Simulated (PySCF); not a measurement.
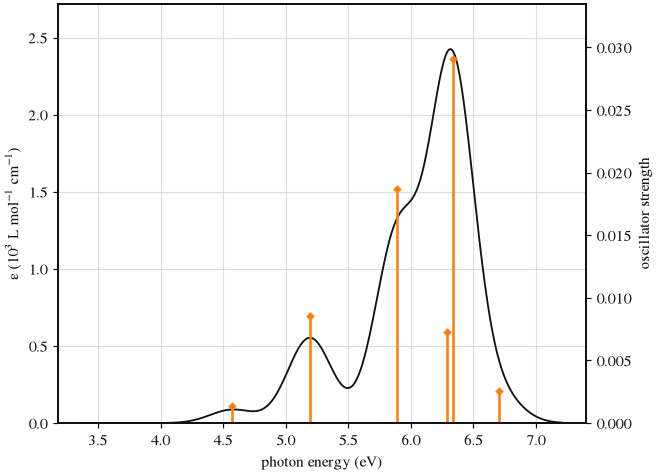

Vertical TDDFT excitations, PBE0/def2-SVPD, PySCF 2.14.0, at a GFN2-xTB geometry (no frequency check), gas phase. The lowest 6 singlet states are shown; each is broadened by a Gaussian of 1/e half-width 0.25 eV. Sticks give oscillator strengths (right axis).

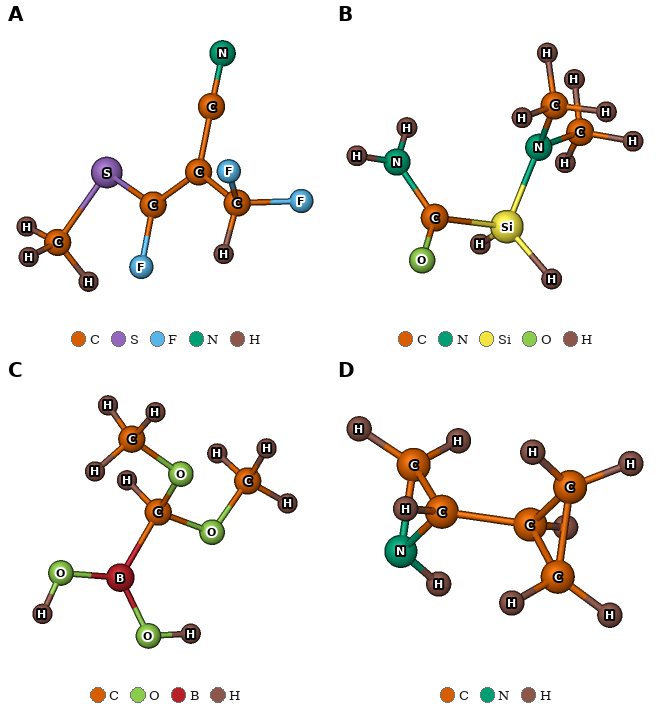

### Whose absorption spectrum is this? Choose among the lettered structures.

Structure B, C₃H₁₀N₂OSi, SMILES CN(C)[SiH2]C(N)=O. Its lowest singlet lies at 4.57 eV (f = 0.001) and the brightest of those computed is S5 at 6.33 eV (196 nm), f = 0.029, mainly HOMO−1 → LUMO+1 (65 %) (S4 lies within 0.06 eV, too close to order).

Caveats: states above the negative HOMO energy depend on the basis; the tight-binding geometry is rougher than a DFT one and adds to the error; one conformer of a flexible molecule; core orbitals are frozen in the response.

Cost: 4 timed runs behind this (TDDFT PBE0/def2-SVPD; inputs of 14 to 17 atoms) took 35 s to 1.7 min of wall time each, on one thread of Arm Neoverse N1 or Arm Neoverse V1. The hosts were shared, so the times are rough.
